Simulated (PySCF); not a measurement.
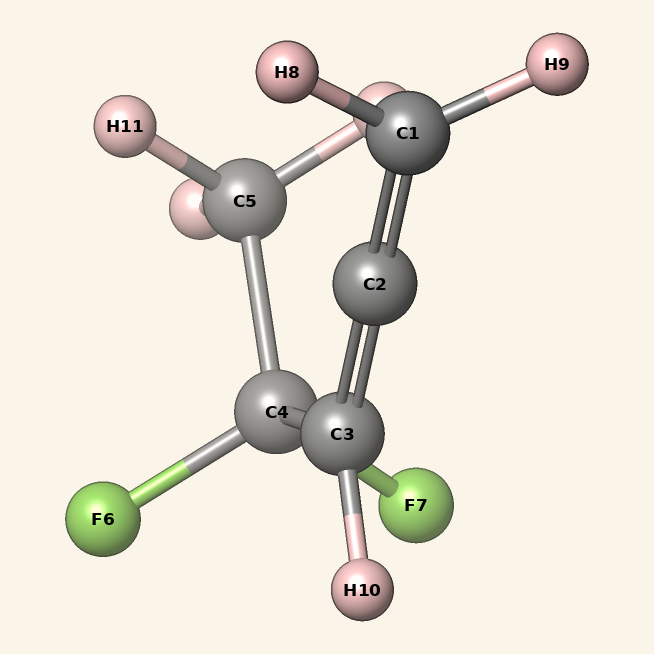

C4 lies behind C3. The molecule seen a little off the C3–C4 bond, C3 in front. Depth is shown by fading: the farther an atom, the more it takes the colour of the background. Computed geometry: PBE0-D3(BJ)/def2-SVP optimisation. No frequency run is at hand to confirm it as a minimum.

What is the torsion angle C2–C3–C4–F6? The sign is positive where the front bond must turn clockwise to cover the back bond.

−124°, anticlinal.

The PBE0-D3(BJ)/def2-SVP geometry optimisation behind this (13 atoms in its input) took 73 s (wall time) on one thread of Arm Neoverse V1, with a peak memory of 0.5 GiB. The host was shared with other jobs, which can slow a run.
